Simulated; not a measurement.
# Density of states of liquid 70B₂O₃-30CaO (mol %) at 1700 K

Liquid 70B₂O₃-30CaO (mol %) at 1700 K. The cell, 299 atoms, is a snapshot of molecular dynamics with a classical force field. Computed with r²SCAN (a plane-wave cutoff of 500 eV and the Γ point alone). The curves show what each element contributes.

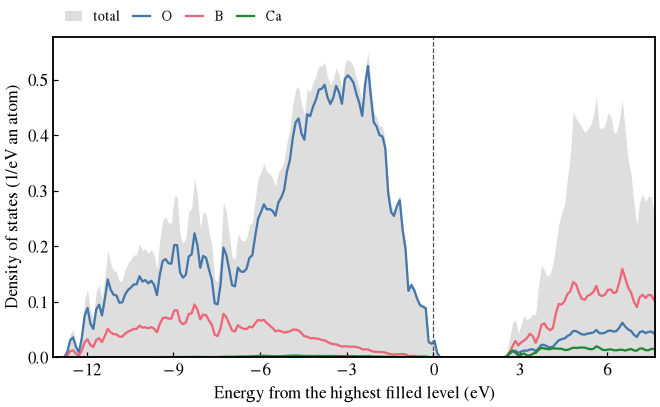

Filled and empty levels are 2.7 eV apart. Only the Γ point was run; other k-points may narrow this a little. The uppermost 1.5 eV of filled states are almost all O p. The coloured curves come from projections on atomic orbitals, which miss part of the empty states. Gaps from r²SCAN are as a rule too small. Another cell of the same composition would give somewhat different levels, above all at the edges of the gap, where single levels can stand apart from the rest.

Run time: 5.7 min on 8 threads of Arm Neoverse V2, shared host (SCF and DOS, r2SCAN, Ca22B102O175, 299 atoms, k-mesh 1×1×1, cutoff 500 eV).
